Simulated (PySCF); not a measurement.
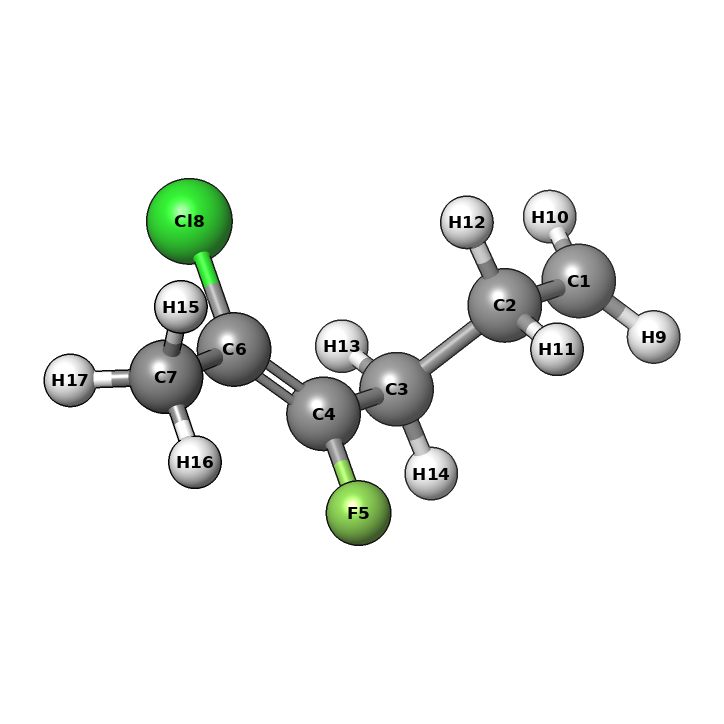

State: neutral, doublet. Computed geometry: GFN2-xTB optimisation. No frequency run is at hand to confirm it as a minimum. Level of theory: UKS B3LYP, pcH-1 on C Cl F H, non-relativistic (PySCF 2.14.0). Fermi-contact and spin-dipolar terms alone, no spin-orbit part.

Question: Which nucleus has the largest dipolar (anisotropic) hyperfine coupling?

Answer: 13C at C1: principal values −80.8, −80.0, 160.7 MHz.

List the isotropic and dipolar parts for the nuclei with the largest dipolar parts, one of each equivalent set.

```tsv
atom	isotope	a_iso (MHz)	dipolar part (MHz)
C1	13C	95.9	−80.8, −80.0, 160.7
H9	1H	−62.3	−39.1, −0.1, 39.2
H10	1H	−61.8	−38.9, −0.3, 39.2
C3	13C	100.1	−6.5, −6.4, 12.9
H12	1H	49.9	−4.9, −4.6, 9.5
H11	1H	23.4	−5.0, −4.3, 9.3
H14	1H	−5.0	−5.9, −2.1, 8.0
H13	1H	−4.8	−5.6, −2.2, 7.9
```

The PySCF run behind this (17 atoms in its input) needed 1.9 min on one thread of Arm Neoverse V1, with a peak memory of 0.97 GiB. The host was shared with other jobs.
